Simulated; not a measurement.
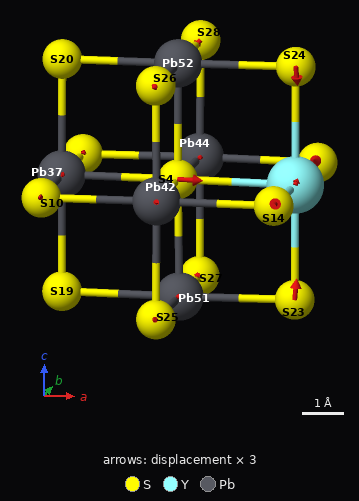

A relaxation of a defect cell of composition S32Y2Pb30. The starting structure is drawn; red arrows show the displacements, 3 times their true length.

Style: ball-and-stick. Shown: the atoms within 5.0 Å of the atom that moves most (axes of the cell of the calculation (origin shifted)), slightly off an axis.

The calculation used DFT, PBEsol, PAW, plane waves. Settings: plane-wave cutoff 420 eV; k-point mesh 1 × 1 × 1; mesh shifted by (0.25, 0.25, 0.25); no spin polarisation; atoms relaxed in a fixed cell; force threshold 0.03 eV/Å; at most 80 steps.

Question: Atoms of which element are displaced furthest, and by how much?

Answer: Sulfur: up to 0.22 Å, against 0.08 Å for lead.

Question: Describe the change and its energy.

Answer: The largest move is that of an S atom, 0.22 Å along +a. By element the largest moves are S 0.22 Å, Pb 0.08 Å, Y 0.06 Å. The cell stays as it was. Among the contacts that change: S–Y 2.996 → 2.772 Å, S–Y 2.977 → 2.775 Å, Pb–S 2.931 → 3.123 Å, S–Y 2.952 → 2.770 Å. Bond angles that change, for instance: Pb–S–Pb 179.3° → 172.2°, Y–S–Pb 88.4° → 94.4°, Pb–S–Pb 178.2° → 172.4°. The energy falls by 1.306 eV per cell of the calculation in 4 geometry steps. Largest force component: 1.2 eV/Å at the start, 0.022 eV/Å at the end.

The PBEsol relaxation behind this (64 atoms in its input) took 8.1 s of wall time on one NVIDIA GB300 GPU, with 8 threads of Arm Neoverse V2. The command was `dft run in.yaml --threads 8 --pin off --max-ram 118750MiB --runs-dir r --events-out ev --progress --plain --backend cuda --devices 0,`. The host was shared with other jobs. The program was a development build.
